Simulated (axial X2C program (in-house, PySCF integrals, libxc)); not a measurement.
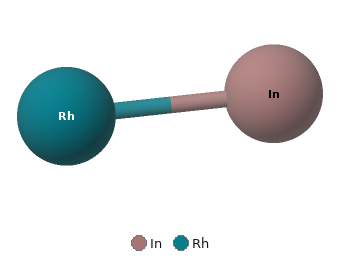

Figure 1. The molecule at the reference distance of 2.518 Å.

**Run report: InRh, relativistic diatomic calculation**

InRh, single determinant with M_S = 0 and |Λ| = 2 (not the lowest found). Computed at this level: PBE0, spin-free X2C-1e, In dyall-cv3z, Rh dyall-cv3z (cores contracted) (axial X2C program (in-house, PySCF integrals, libxc)).

**The input**
```
{"zs": [49, 45], "q": 0, "bas": ["dyall-cv3z", "dyall-cv3z"], "levels": ["PBE0", "HF", "BP86"], "cc": true, "r0": 2.67, "thr": -1.0, "nmax": 90, "npts": 10, "nst": 2, "ntry": 6}
```

The line is the task of a batch: nuclear charges, charge, bases, the levels to run, a first guess of the distance and further settings. This report covers PBE0 without spin-orbit coupling. The log is that of the reference distance 2.518 Å, started from orbitals converged before.

Hardware: 1 thread of AMD EPYC (Zen 4), 64 GiB of memory available, shared host.

The run was one of a batch that the task file lists, launched with:
```bash
python <driver script> task.json out
```

**The program's output**
```
spin-free X2C-1e  PBE0
basis functions 279  fitting functions 1321  grid points 5804
iter        total energy     max residual
   1     -10664.072029517     7.16e-06
   2     -10664.072029514     1.58e-05
   3     -10664.072029521     7.08e-06
   4     -10664.072029522     1.77e-06
converged
one-electron -15619.43065355  Coulomb 4792.68343995  exact exchange -74.03775818  xc functional -226.68489336  nuclear repulsion 463.39783562
```

**The points of the curve**

| R (Å) | E (hartree) | dipole (D; origin at the first atom, positive when the second is positive) | highest filled (eV) | lowest empty (eV) |
| --- | --- | --- | --- | --- |
| 2.367 | −10664.069635 | −0.36 | −4.47 | −2.62 |
| 2.442 | −10664.072045 | −0.44 | −4.47 | −2.63 |
| 2.518 | −10664.072030 | −0.54 | −4.47 | −2.63 |
| 2.606 | −10664.069905 | −0.67 | −4.46 | −2.62 |
| 2.694 | −10664.066278 | −0.83 | −4.44 | −2.61 |

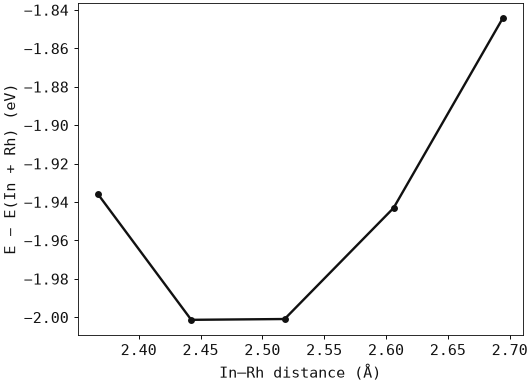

Figure 2. Energy at 5 bond lengths, for one set of occupations held fixed; the line joins the points. A polynomial of degree 3 through 5 points gives rₑ = 2.479 Å, ωₑ = 220.5 cm⁻¹ and Bₑ = 0.05054 cm⁻¹. The minimum lies 2.01 eV below In + Rh, each computed as one determinant at the same level.

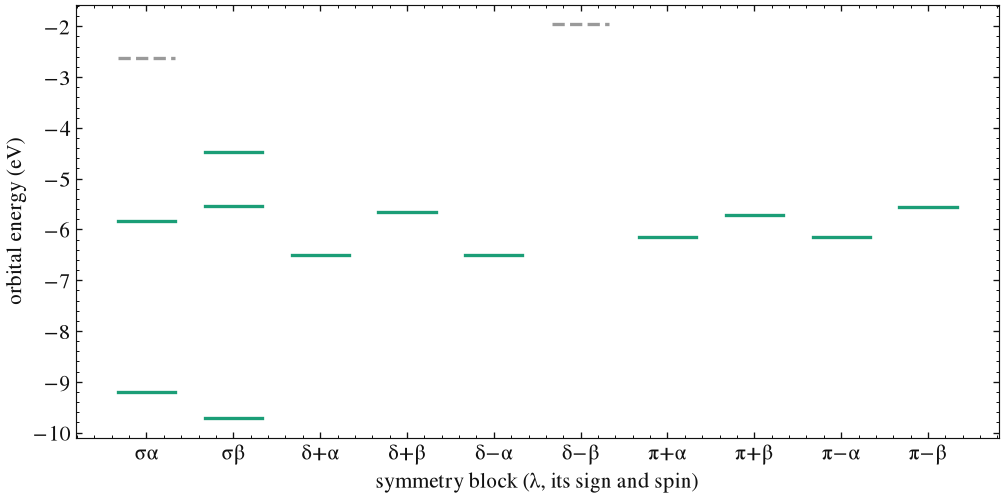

Figure 3. Orbital energies near the frontier at 2.52 Å, filled (solid) and empty (dashed); a label such as π−α means λ = −1 and α spin. The highest filled orbital (σβ; 48 % In p, 40 % Rh s) lies at −4.47 eV, the lowest empty one (σα; 49 % In p, 43 % Rh s) at −2.63 eV.

**Results in brief**

```tsv
quantity	value
outcome	converged
bond length rₑ	2.479 Å
ωₑ	220.5 cm⁻¹
energy at the minimum	−10664.07229 hartree
depth below the fragments	2.01 eV
largest ⟨S²⟩ along the curve	1.06
wall time	5.7 s
```

**Notes**

⟨S²⟩ reaches 1.06 where a pure state of this multiplicity has 0.00, so the determinant is spin-contaminated. Caveats: 5 of the 10 points asked for were kept.
